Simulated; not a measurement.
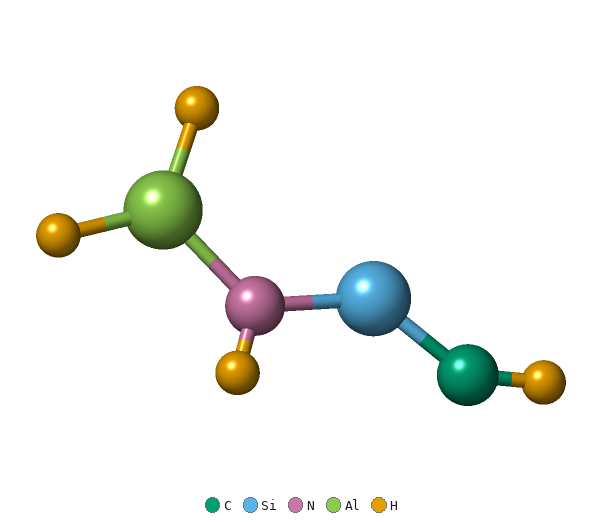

A ball-and-stick model of a molecule.

The computed structure is the end point of a PBE0-D4/def2-TZVP optimisation. No frequency run is at hand to confirm it as a minimum.

Which formula does it have?

Answer. CH4AlNSi, 8 atoms: 1 carbon, 4 hydrogen, 1 aluminium, 1 nitrogen and 1 silicon.

Count the bonded pairs by element.

Answer. 2 Al–H, 1 C–Si, 1 N–Si, 1 C–H, 1 Al–N, 1 N–H. Sticks follow a distance rule.

Which point group does it belong to?

Answer. Cs.

How many sets of symmetry-equivalent atoms are there?

Answer. 8: 1 C, 1 Si, 1 N, 1 Al, 1 H, 1 H, 1 H, 1 H.

Timing: the PBE0-D4/def2-TZVP run behind this (8 atoms in its input) took 32 s (wall time) on 2 threads of Arm Neoverse V1. The host was shared with other jobs. The program was a development build.
